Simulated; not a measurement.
C$_{16}$H$_{36}$Si$_{16}$

C$_{16}$H$_{36}$Si$_{16}$ (Si16C16 zinc blende ring sphere), 68 atoms.

Geometry: PBE-D4/def2-SVP.

Method: RKS PBE0-D4/def2-SVP.

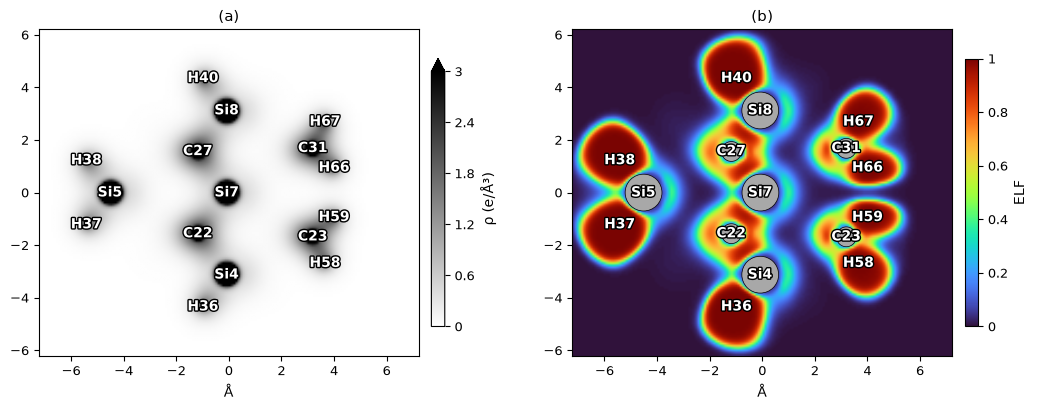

Figure 1. (a) total electron density; (b) electron localisation function on the plane of atoms Si4, C22 and Si7. Grey discs cover the atomic cores in the ELF map.

Question: What do the fields say about this system?

Answer:
- The section cuts through Si, C and H sites.
- C–Si (1.91 Å): ρ at the midpoint is about 0.86 e/Å³; the ELF peaks at about 0.95 between the atoms (a shared electron pair).
- C–H (1.11 Å): ρ is about 1.8 e/Å³ halfway; the ELF climbs to about 1 towards the hydrogen, as it does in any bond to H; a covalent bond by its length.
- Si–H (1.51 Å): ρ at the midpoint is about 0.74 e/Å³; the ELF climbs to about 1 towards the hydrogen.

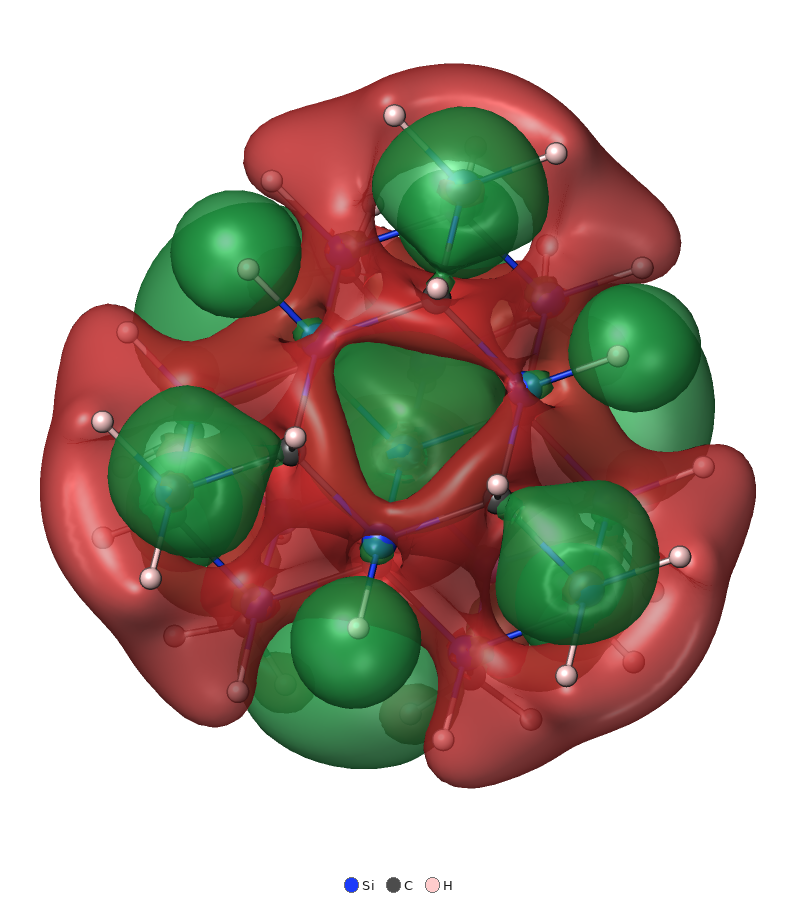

Figure 2. One frontier orbital at ±0.03 Å⁻³ᐟ² (green and red are the two phases), seen at a tilt.

Question: Which orbital is it: HOMO or LUMO?

Answer: The LUMO, at −0.63 eV. No atom holds more than about 10 % of it (Hirshfeld); by element the shares are Si 60 %, C 25 % and H 15 %.

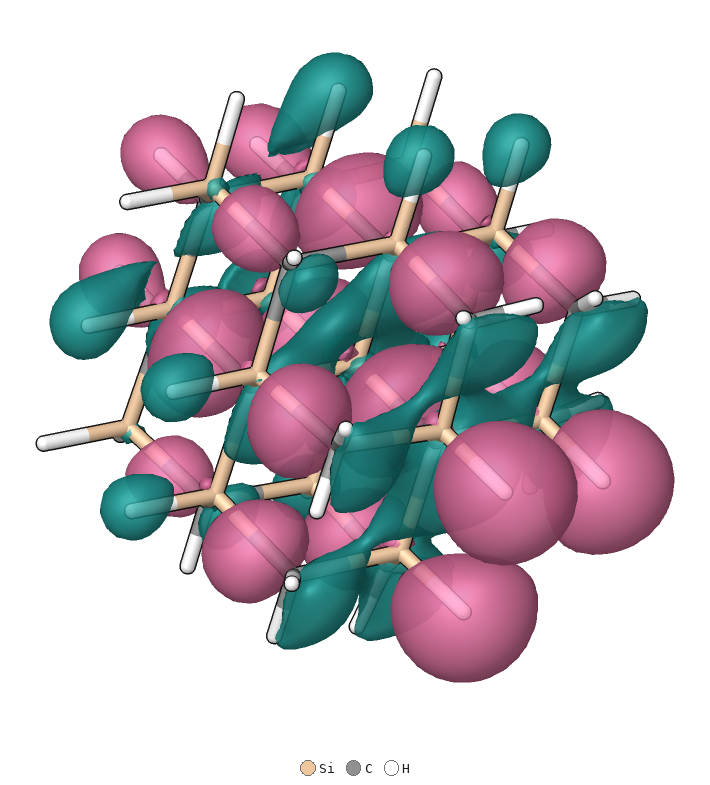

Figure 3. The HOMO at ±0.04 Å⁻³ᐟ² (teal and pink are the two phases), seen at an oblique angle.

Question: Where does this orbital lie, and at what energy?

Answer: No atom holds more than about 15 % of it (Hirshfeld); by element the shares are C 45 %, Si 35 % and H 20 %. Its energy is −7.32 eV.

Time and hardware: the PBE0-D4/def2-SVP single point behind this (68 atoms in its input) took 10 s of wall time on one NVIDIA H100 GPU, with 4 threads of AMD EPYC 7R13. Command: `dft run in.yaml --threads 4 --pin off --events-out ev --progress --plain --max-ram 46080MiB --backend cuda --devices 0, --max-vram 37GiB`. The host and GPU were shared, so the time is rough. The program was a development build.
